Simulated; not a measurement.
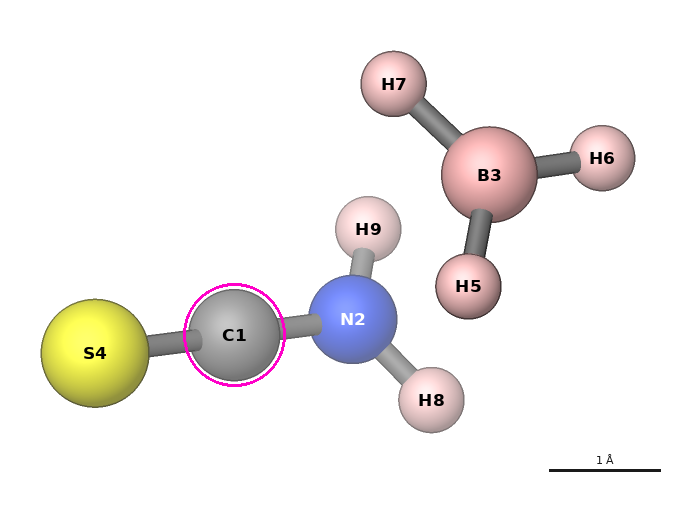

Orthographic view. Distant atoms are faded towards the background colour. State: charge +1, singlet. The computed structure is the end point of a PBE0-D4/def2-TZVP optimisation. No frequency run is at hand to confirm it as a minimum.

Q: Name the neighbours of the circled atom.

A: The circled atom is C1; it is bonded to N2, S4.

Q: Which atom is farthest from the viewer?

A: H9, 1.8 Å behind the mean position.

Q: Which two atoms are farthest apart in space?

A: S4 and H6, 4.91 Å.

Q: Which atom is nearest the viewer?

A: H5, 1.7 Å in front of the mean position.

Timing: the PBE0-D4/def2-TZVP run behind this (9 atoms in its input) took 47 s (wall time) on 2 threads of Arm Neoverse V1. The host was shared, so the time is rough. The program was a development build.
